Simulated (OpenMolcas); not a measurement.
**[C2H4]+ (SMILES [CH2][CH2+]): UHF/ANO-L-MB (RICD fitting)**

Aim: the electrostatic solvation energy at fixed shape (C-PCM, methanol) of [C2H4]+ at UHF/ANO-L-MB (RICD fitting), from 2 runs. 

The results are computed with OpenMolcas 26.06.

1 further run of the same task is left out (set aside as unsound or not needed).

### 1 The molecule

The species is [C2H4]+ (6 atoms), meant as a doublet with charge +1. SMILES: `[CH2][CH2+]`. The shape is that of a GFN2-xTB optimisation. This is one conformer, not always the lowest.

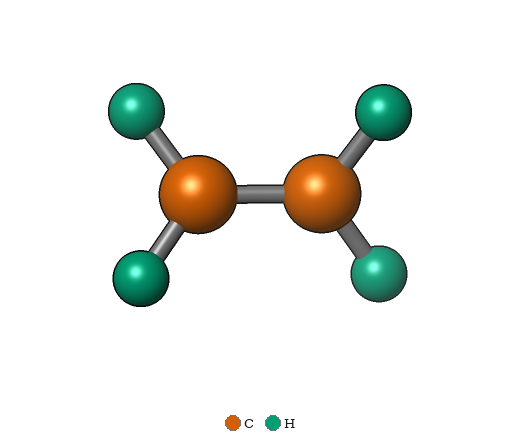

The structure, seen from a chosen angle (carbon orange, hydrogen teal).

### 2 Energy and one-electron properties at UHF/ANO-L-MB (RICD fitting)

Input file struct.xyz:

```xyz
6

C     -0.161720    -0.630520    -0.058830
C      0.161070     0.630500     0.058990
H     -1.053630    -1.096470     0.377870
H      0.421130    -1.380370    -0.609050
H      0.716390     1.210870    -0.688350
H     -0.083230     1.265990     0.919370
```

Input file mol.inp:

```
* C2H4 Hartree-Fock
&GATEWAY
Coord=struct.xyz
Basis=ANO-L-MB
Group=NoSym
RICD
&SEWARD
&SCF
UHF
Charge=1
Spin=2
PrOrbitals=1 2
```

Launch:

```console
$ export MOLCAS_MEM=1860
$ pymolcas mol.inp > mol.log
```

The program printed:

```text
--- Start Module: gateway ---
[...]
--- Stop Module: gateway /rc=_RC_ALL_IS_WELL_ ---
--- Start Module: seward ---
[...]
      Basis functions           14
--- Stop Module: seward /rc=_RC_ALL_IS_WELL_ ---
--- Start Module: scf ---
[...]
       Convergence after  14 Iterations
[...]
::    Total SCF energy                                -77.3802830301
[...]
      Total spin, S                                     0.5053038696
[...]
      Total electronic charge=   15.000000
      Total            charge=    1.000000
[...]
      Dipole Moment (debye):
      Origin of the operator (angstrom)=   -0.0003   -0.0000    0.0001
                   X=  2.4365E-03               Y= -3.5894E-04               Z= -1.1505E-03           Total=  2.7182E-03
      Center of Charge (angstrom)
[...]
--- Stop Module: scf /rc=_RC_ALL_IS_WELL_ ---
[...]
```

Wall time 2 s (1 thread of Arm Neoverse V1, shared host); peak memory 0.2 GiB.

Atomic charges (e):

| atom | Mulliken | program's own |
| --- | --- | --- |
| C1 | -0.285 | -0.029 |
| C2 | -0.285 | -0.029 |
| H3 | +0.392 | +0.265 |
| H4 | +0.393 | +0.265 |
| H5 | +0.393 | +0.265 |
| H6 | +0.393 | +0.265 |

### 3 The charge distribution at UHF/ANO-L-MB (RICD fitting, C-PCM methanol)

struct.xyz is that of step 2.

Input file mol.inp:

```
>>> EXPORT MOLCAS_PRINT=2

&GATEWAY
  Coord=struct.xyz
  Basis=ANO-L-MB
  Group=NoSym
  RICD
  RF-Input
  PCM-Model
  Solvent=methanol
  Conductor
  End of RF-Input

&SEWARD

&SCF
  UHF
  Charge=1
  Spin=2
  PrOrbitals=1 2
```

Launch:

```console
$ export MOLCAS_MEM=1860
$ pymolcas mol.inp > mol.log
```

The program printed:

```text
--- Start Module: gateway ---
[...]
--- Stop Module: gateway /rc=_RC_ALL_IS_WELL_ ---
--- Start Module: seward ---
[...]
      Basis functions           14
--- Stop Module: seward /rc=_RC_ALL_IS_WELL_ ---
--- Start Module: scf ---
[...]
       Convergence after  14 Iterations
[...]
::    Total SCF energy                                -77.4911106287
[...]
      Total spin, S                                     0.5055292681
[...]
      Total electronic charge=   15.000000
      Total            charge=    1.000000
[...]
      Dipole Moment (debye):
      Origin of the operator (angstrom)=   -0.0003   -0.0000    0.0001
                   X=  2.9210E-03               Y= -3.3829E-03               Z= -3.1406E-03           Total=  5.4625E-03
      Center of Charge (angstrom)
[...]
--- Stop Module: scf /rc=_RC_ALL_IS_WELL_ ---
[...]
```

It took 3.6 s on 1 thread of Arm Neoverse V1, shared host; peak memory 0.2 GiB.

Atomic charges (e):

| atom | Mulliken | program's own |
| --- | --- | --- |
| C1 | -0.296 | -0.037 |
| C2 | -0.296 | -0.037 |
| H3 | +0.398 | +0.269 |
| H4 | +0.398 | +0.269 |
| H5 | +0.398 | +0.269 |
| H6 | +0.398 | +0.268 |

### 4 Summary of results

Level: UHF/ANO-L-MB (RICD fitting).

| quantity | value |
| --- | --- |
| gas phase: total energy | -77.38028 Eh |
| gas phase: HOMO energy (highest over α and β) | -22.51 eV |
| gas phase: LUMO energy (lowest over α and β) | -10.99 eV |
| gas phase: ⟨S²⟩ | 0.761 |
| C-PCM, methanol: total energy | -77.49111 Eh |
| C-PCM, methanol: HOMO energy (highest over α and β) | -16.81 eV |
| C-PCM, methanol: LUMO energy (lowest over α and β) | -5.31 eV |
| C-PCM, methanol: ⟨S²⟩ | 0.761 |
| energy change from gas to solvent at fixed shape | -3.016 eV |

**Reading.** The solvent model (C-PCM, methanol) lowers the energy by 3.02 eV (−291 kJ/mol) at the same shape. It holds the electrostatic part alone, without cavity or dispersion terms. Mulliken charges (C-PCM, methanol) run from -0.30 on C1 to +0.40 on H4.
